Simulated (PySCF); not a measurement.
**Geometry relaxation, with input and output: CH5GaO**

CH5GaO, computed with RKS PBE0-D4/def2-TZVP, density fitting (PySCF 2.14.0).

The geometry is a transition state displaced along its imaginary mode. The reaction was set up to form H2–H4 and to break Ga1–H2 and O3–H4 (atoms counted from 1 in the order of the input); sticks are drawn by distance alone.

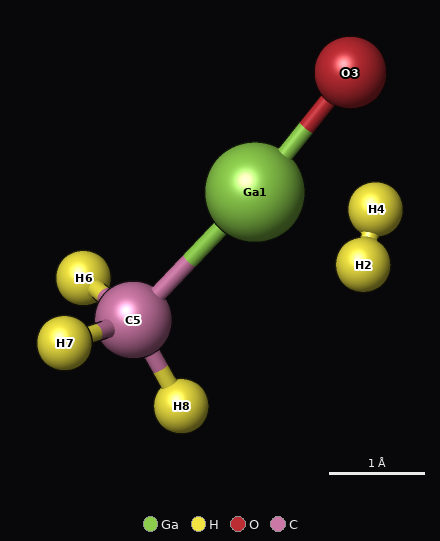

The structure as given in the input (ball-and-stick view, seen at a tilt; atoms are numbered from 1 in the order of the input). Sticks mark near contacts.

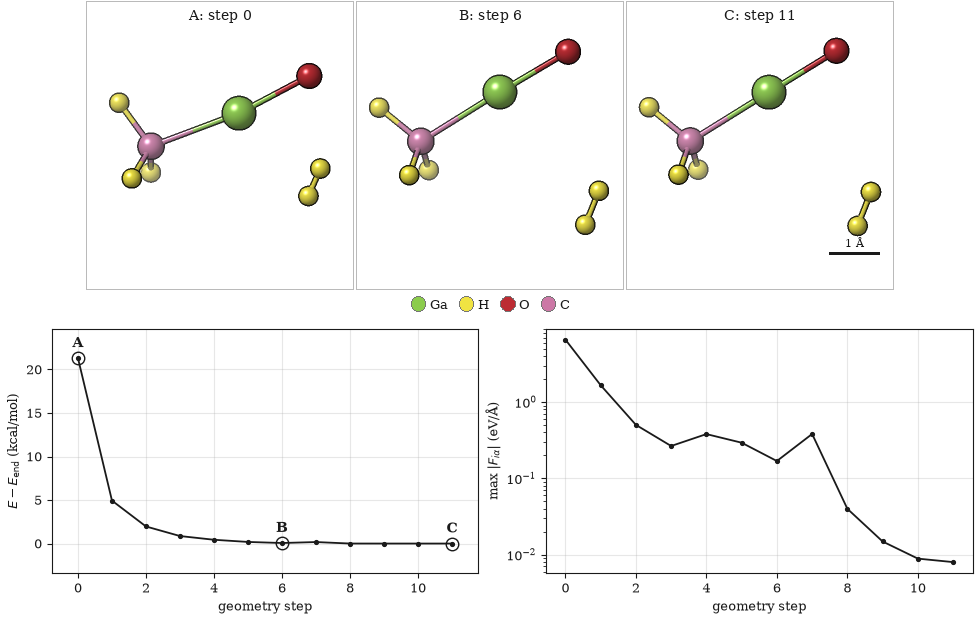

Frames of the relaxation (ball-and-stick view, seen at a tilt) above the curves, on which the letters mark them (the first geometry is step 0 here and step 1 in the log).

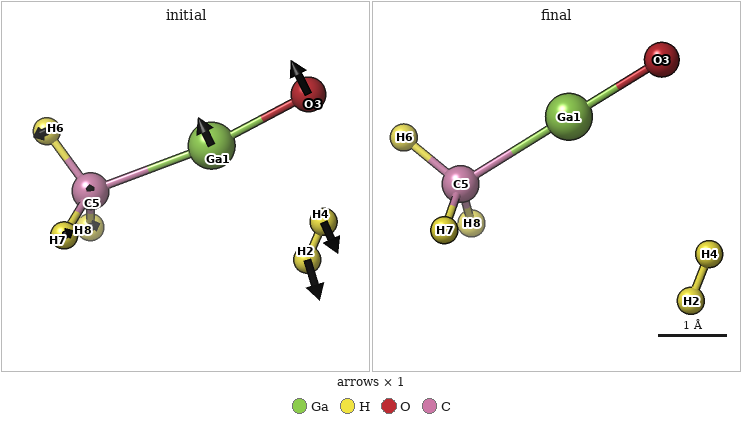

Before (left) and after (right) the relaxation, at one scale (ball-and-stick view, seen at a tilt). The black arrows give the displacements, at true length. The largest move after the best rigid fit is that of H2, 0.63 Å. Largest moves by element: H 0.63 Å, O 0.57 Å, Ga 0.47 Å, C 0.11 Å. Among the contacts that change: H2–H4 0.618 → 0.749 Å, Ga1–C5 1.951 → 1.923 Å, Ga1–O3 1.652 → 1.644 Å, C5–H6 1.095 → 1.090 Å. Among the angles that change: O3–Ga1–C5 172.9° → 179.7°, Ga1–C5–H6 106.1° → 110.0°, Ga1–C5–H7 111.8° → 109.6°. The energy falls by 21.3 kcal/mol in 11 geometry steps. Largest force component: 6.6 eV/Å at the start, 0.008 eV/Å at the end. (Atoms are counted from 1 in the order of the input.)

These pictures come from the run below.

**The input**
```python
import json, numpy as np
from pyscf import gto, scf, dft, mp, cc
EV, BOHR = 27.211386245988, 0.529177210903
mol = gto.M(atom="""
Ga 0.534501 -0.516351 0.271154
H -1.030145 -1.827159 -0.538996
O 1.124992 -2.027651 0.582008
H -0.560779 -2.120762 -0.264109
C 0.035100 1.352666 0.015658
H 0.855160 1.945990 0.432953
H -0.885686 1.601202 0.541843
H -0.073145 1.591965 -1.040311
""", basis="def2-tzvp", charge=0, spin=0, max_memory=7225, verbose=0)
def mean_field(mol, dm=None):
    mf = dft.RKS(mol, xc="pbe0").density_fit()
    mf.conv_tol = 1e-9; mf.grids.level = 4
    mf.kernel(dm0=dm)
    if not mf.converged: mf = mf.newton().run(mf.mo_coeff, mf.mo_occ)
    assert mf.converged
    return mf
def d4(mol):
    from pyscf.dispersion.dftd4 import DFTD4Dispersion
    real = gto.M(atom=[(mol.atom_pure_symbol(i), mol.atom_coord(i)) for i in range(8)], unit='B', charge=mol.charge, spin=None, basis='def2-svp', verbose=0)
    r = DFTD4Dispersion(real, xc="pbe0", atm=True).get_dispersion(grad=True); return r["energy"], r["gradient"]
def energy_and_gradient(mol, dm=None):
    mf = mean_field(mol, dm); e, g = d4(mol)
    return mf, (mf.e_tot + e) * EV, (mf.nuc_grad_method().kernel()[:8] + g) * EV / BOHR
out = {}
# rational-function steps on a BFGS-updated Hessian; the first Hessian (eV/A^2) comes from GFN2-xTB
H = np.load("h0.npy"); x = mol.atom_coords(unit="A").ravel(); dm = old = None; trust = 0.2; steps = []
for it in range(90):
    mol.set_geom_(x.reshape(-1, 3), unit="A"); mf, e, g = energy_and_gradient(mol, dm); g = g.ravel(); dm = mf.make_rdm1()
    print(f"relax step {it + 1}: E = {e:.6f} eV, largest force component {abs(g).max():.4f} eV/A", flush=True); steps.append([e, x.reshape(-1, 3).tolist(), (-g).reshape(-1, 3).tolist()])
    if abs(g).max() < 0.008: out['converged'] = True; break
    if old is not None:
        s, z = x - old[0], g - old[1]
        if s @ z > 1e-8: H = H + np.outer(z, z) / (s @ z) - np.outer(H @ s, H @ s) / (s @ H @ s)
        trust = max(0.03, trust / 2) if e > old[2] + 1e-4 else min(0.35, trust * 1.3)
    w, V = np.linalg.eigh(H); w = np.maximum(abs(w), 0.08); f = V.T @ g; M = np.diag(np.append(w, 0.0)); M[-1, :-1] = M[:-1, -1] = f
    dx = V @ (-f / (w - np.linalg.eigvalsh(M)[0])); big = np.linalg.norm(dx.reshape(-1, 3), axis=1).max(); dx *= min(1, trust / big)
    old = (x, g, e); x = x + dx
out.update(energy=e, forces=steps[-1][2], positions=steps[-1][1], steps=steps)
out['s2'] = mf.spin_square()[0]; out['nelec'] = mol.nelec
print(f"Total energy {out['energy']:.6f} eV, <S^2> {out['s2']:.4f}")
json.dump(out, open("out.json", "w"), default=float)
```

Command:
```bash
OMP_NUM_THREADS=4 python run.py
```

**What the program printed**
```
relax step 1: E = -55532.255623 eV, largest force component 6.5730 eV/A
relax step 2: E = -55532.965378 eV, largest force component 1.6609 eV/A
relax step 3: E = -55533.094161 eV, largest force component 0.5017 eV/A
relax step 4: E = -55533.141854 eV, largest force component 0.2651 eV/A
relax step 5: E = -55533.160395 eV, largest force component 0.3799 eV/A
relax step 6: E = -55533.171249 eV, largest force component 0.2929 eV/A
relax step 7: E = -55533.176568 eV, largest force component 0.1685 eV/A
relax step 8: E = -55533.171784 eV, largest force component 0.3812 eV/A
relax step 9: E = -55533.179191 eV, largest force component 0.0398 eV/A
relax step 10: E = -55533.179268 eV, largest force component 0.0149 eV/A
relax step 11: E = -55533.179287 eV, largest force component 0.0089 eV/A
relax step 12: E = -55533.179297 eV, largest force component 0.0080 eV/A
Total energy -55533.179297 eV, <S^2> 0.0000
```

**Trajectory as extended XYZ (Å, eV, eV/Å), 12 frames, from step=1 to step=12**
```
8
Properties=species:S:1:pos:R:3:forces:R:3 step=1 energy=-55532.25562
Ga    0.5345   -0.5164    0.2712    0.5124   0.7942   0.2844
H    -1.0301   -1.8272   -0.5390   -6.5730   3.5062  -3.7748
O     1.1250   -2.0277    0.5820    0.7304   0.0146   0.3738
H    -0.5608   -2.1208   -0.2641    5.2915  -3.8799   3.1154
C     0.0351    1.3527    0.0157    0.1751  -0.3341   0.1024
H     0.8552    1.9460    0.4330   -0.1021  -0.0181  -0.0525
H    -0.8857    1.6012    0.5418   -0.0252  -0.0568   0.0186
H    -0.0731    1.5920   -1.0403   -0.0086  -0.0245  -0.0685
8
Properties=species:S:1:pos:R:3:forces:R:3 step=2 energy=-55532.96538
Ga    0.6640   -0.4716    0.3413    0.1308   0.1417   0.0618
H    -1.1798   -1.8040   -0.6183   -1.6609   0.7440  -0.9251
O     1.2280   -1.9959    0.6354    0.2967   0.1605   0.1585
H    -0.6381   -2.1448   -0.3038    1.0986  -0.8961   0.6325
C     0.0520    1.3355    0.0226    0.2072   0.0107   0.1151
H     0.8312    1.9952    0.4185   -0.1230   0.0305  -0.0625
H    -0.8830    1.5452    0.5451    0.0354  -0.0939  -0.0054
H    -0.0737    1.5416   -1.0415    0.0161  -0.0963   0.0245
8
Properties=species:S:1:pos:R:3:forces:R:3 step=3 energy=-55533.09416
Ga    0.7250   -0.4489    0.3701    0.1001   0.2836   0.0570
H    -1.2945   -1.8088   -0.6777   -0.5017   0.1265  -0.2636
O     1.2729   -1.9697    0.6572    0.2422  -0.1761   0.1257
H    -0.7298   -2.1692   -0.3542    0.1903  -0.1993   0.1007
C     0.1007    1.3419    0.0487   -0.0251   0.1389  -0.0302
H     0.8327    2.0717    0.4164   -0.1517  -0.1615  -0.0754
H    -0.8529    1.4967    0.5626    0.1111  -0.0062  -0.0373
H    -0.0496    1.4914   -1.0251    0.0358  -0.0051   0.1227
8
Properties=species:S:1:pos:R:3:forces:R:3 step=4 energy=-55533.14185
Ga    0.8075   -0.4374    0.4143   -0.0151  -0.2075  -0.0106
H    -1.4175   -1.7676   -0.7449    0.1158  -0.1793   0.0798
O     1.3123   -1.9873    0.6764    0.0697   0.2484   0.0387
H    -0.8424   -2.1454   -0.4185   -0.2651   0.1457  -0.1589
C     0.1331    1.3335    0.0657    0.0752  -0.1152   0.0471
H     0.8488    2.0672    0.4248    0.0733   0.1408   0.0357
H    -0.8149    1.4756    0.5821   -0.0480  -0.0154   0.0274
H    -0.0143    1.4703   -1.0042   -0.0050  -0.0183  -0.0592
8
Properties=species:S:1:pos:R:3:forces:R:3 step=5 energy=-55533.16039
Ga    0.8327   -0.4179    0.4301   -0.0668   0.2401  -0.0391
H    -1.4680   -1.8205   -0.7742    0.2964  -0.2559   0.1770
O     1.3828   -1.9348    0.7191    0.1486  -0.2139   0.0793
H    -0.8857   -2.1929   -0.4447   -0.3799   0.2364  -0.2218
C     0.1437    1.3413    0.0696    0.0256   0.0067   0.0092
H     0.8390    2.1076    0.4163   -0.0202  -0.0395  -0.0120
H    -0.8112    1.4634    0.5819   -0.0071   0.0153   0.0051
H    -0.0112    1.4539   -1.0042    0.0045   0.0114   0.0021
8
Properties=species:S:1:pos:R:3:forces:R:3 step=6 energy=-55533.17125
Ga    0.8534   -0.4021    0.4442    0.0790  -0.0609   0.0513
H    -1.5210   -1.8551   -0.8154    0.2505  -0.1991   0.1496
O     1.4319   -1.9104    0.7548    0.0125   0.0309   0.0029
H    -0.9420   -2.2234   -0.4847   -0.2929   0.1902  -0.1729
C     0.1605    1.3505    0.0781   -0.0748   0.0122  -0.0277
H     0.8461    2.1231    0.4256    0.0196  -0.0212   0.0049
H    -0.7996    1.4673    0.5834    0.0099   0.0188  -0.0104
H     0.0118    1.4558   -0.9973   -0.0031   0.0303   0.0014
8
Properties=species:S:1:pos:R:3:forces:R:3 step=7 energy=-55533.17657
Ga    0.9205   -0.3744    0.4833   -0.0989   0.1434  -0.0652
H    -1.5629   -1.8925   -0.8482    0.0213  -0.0202   0.0158
O     1.5452   -1.8590    0.8146    0.0148   0.0206   0.0115
H    -0.9846   -2.2402   -0.5194   -0.0287   0.0157  -0.0203
C     0.1500    1.3510    0.0698    0.1278   0.0511   0.0478
H     0.8179    2.1549    0.4024   -0.1303  -0.1685  -0.0610
H    -0.8137    1.4522    0.5737    0.0570  -0.0146  -0.0011
H    -0.0052    1.4368   -1.0086    0.0367  -0.0265   0.0709
8
Properties=species:S:1:pos:R:3:forces:R:3 step=8 energy=-55533.17178
Ga    0.9066   -0.3656    0.4730   -0.0146   0.0346  -0.0258
H    -1.6485   -1.9278   -0.9055   -0.1628   0.1000  -0.0893
O     1.5533   -1.8343    0.8106    0.0449  -0.1616   0.0295
H    -1.0802   -2.2828   -0.5844    0.1676  -0.0978   0.0915
C     0.1848    1.3677    0.0883   -0.1102  -0.2645  -0.0545
H     0.8818    2.1112    0.4358    0.2938   0.3812   0.1595
H    -0.7625    1.4984    0.6021   -0.1559   0.0159   0.0405
H     0.0453    1.4876   -0.9816   -0.0633  -0.0075  -0.1526
8
Properties=species:S:1:pos:R:3:forces:R:3 step=9 energy=-55533.17919
Ga    0.9094   -0.3705    0.4684    0.0243  -0.0398   0.0182
H    -1.6056   -1.9050   -0.8803   -0.0241   0.0086  -0.0104
O     1.5395   -1.8527    0.7996   -0.0094   0.0129  -0.0071
H    -1.0312   -2.2590   -0.5560    0.0222  -0.0089   0.0089
C     0.1711    1.3609    0.0825   -0.0107   0.0098   0.0011
H     0.8517    2.1399    0.4250    0.0130   0.0159   0.0097
H    -0.7873    1.4733    0.5902   -0.0056  -0.0005  -0.0010
H     0.0222    1.4635   -0.9923   -0.0102   0.0029  -0.0209
8
Properties=species:S:1:pos:R:3:forces:R:3 step=10 energy=-55533.17927
Ga    0.9139   -0.3695    0.4673   -0.0039   0.0135  -0.0102
H    -1.6085   -1.9003   -0.8784   -0.0075  -0.0010  -0.0011
O     1.5428   -1.8530    0.7916    0.0039  -0.0093   0.0045
H    -1.0319   -2.2539   -0.5564    0.0059   0.0005  -0.0002
C     0.1700    1.3616    0.0800   -0.0003  -0.0046  -0.0134
H     0.8506    2.1439    0.4169   -0.0024   0.0014   0.0026
H    -0.7863    1.4711    0.5926    0.0005   0.0048   0.0015
H     0.0132    1.4609   -0.9951    0.0032  -0.0042   0.0149
8
Properties=species:S:1:pos:R:3:forces:R:3 step=11 energy=-55533.17929
Ga    0.9155   -0.3674    0.4632   -0.0055   0.0089  -0.0011
H    -1.6107   -1.9003   -0.8837   -0.0055  -0.0018  -0.0001
O     1.5455   -1.8506    0.7873    0.0023  -0.0039   0.0002
H    -1.0335   -2.2537   -0.5623    0.0045   0.0015  -0.0009
C     0.1689    1.3635    0.0800   -0.0001  -0.0007   0.0072
H     0.8481    2.1463    0.4189   -0.0029  -0.0025   0.0003
H    -0.7880    1.4713    0.5925    0.0075  -0.0008  -0.0023
H     0.0126    1.4645   -0.9944   -0.0009   0.0004  -0.0048
8
Properties=species:S:1:pos:R:3:forces:R:3 step=12 energy=-55533.17930
Ga    0.9160   -0.3648    0.4585    0.0047  -0.0080   0.0035
H    -1.6165   -1.9007   -0.8858   -0.0027  -0.0030   0.0014
O     1.5487   -1.8478    0.7799   -0.0042   0.0068  -0.0027
H    -1.0379   -2.2539   -0.5666    0.0025   0.0030  -0.0019
C     0.1686    1.3661    0.0790    0.0051   0.0040  -0.0007
H     0.8492    2.1486    0.4159   -0.0003  -0.0021   0.0004
H    -0.7859    1.4741    0.5949   -0.0039  -0.0002   0.0018
H     0.0087    1.4678   -0.9949   -0.0017   0.0006  -0.0031
```

**Key numbers**

- outcome: converged
- total energy: −55533.1793 eV
- largest force (length of the vector) at the end: 0.010 eV/Å
- hardware: 4 threads of Arm Neoverse V2, 23 GiB of memory available, shared host
- wall time: 79 s (CPU time 4.7 min)
- peak memory: 1.3 GiB
